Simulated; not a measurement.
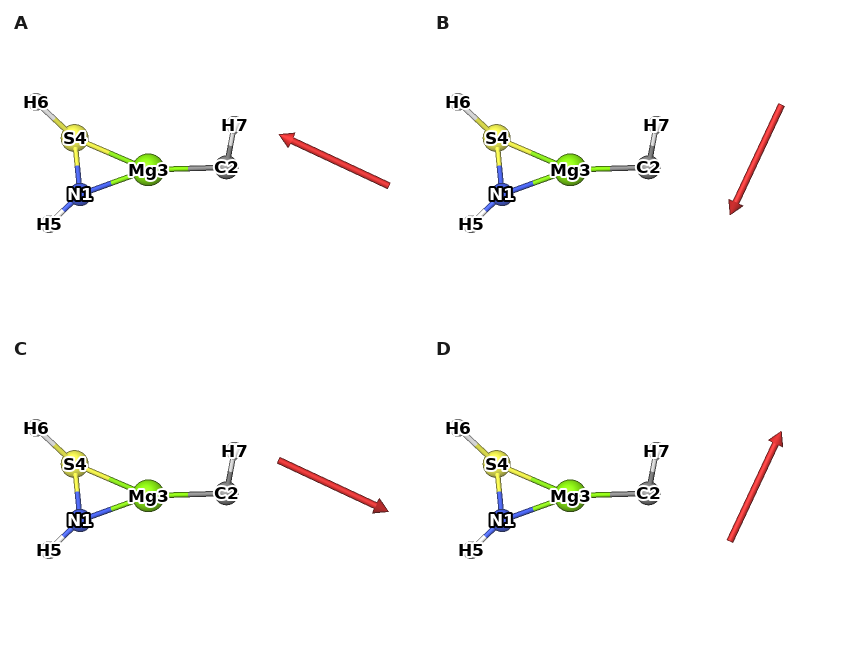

The same molecule four times, each with an arrow. The computed structure is the end point of a PBE-D4/def2-SVP optimisation. No frequency run is at hand to confirm it as a minimum. Level of theory: RKS PBE-D4/def2-SVP.

> Which arrow points along the dipole moment, from the negative to the positive end?

A. The dipole moment is 2.01 D; it points from the side of C2 to the side of H6 (the outermost atoms at the two ends).

Timing: the run behind this (7 atoms in its input) took 41 s (wall time) on 2 threads of Intel Xeon Platinum 8375C. The host was shared, so the time is rough. The program was a development build.
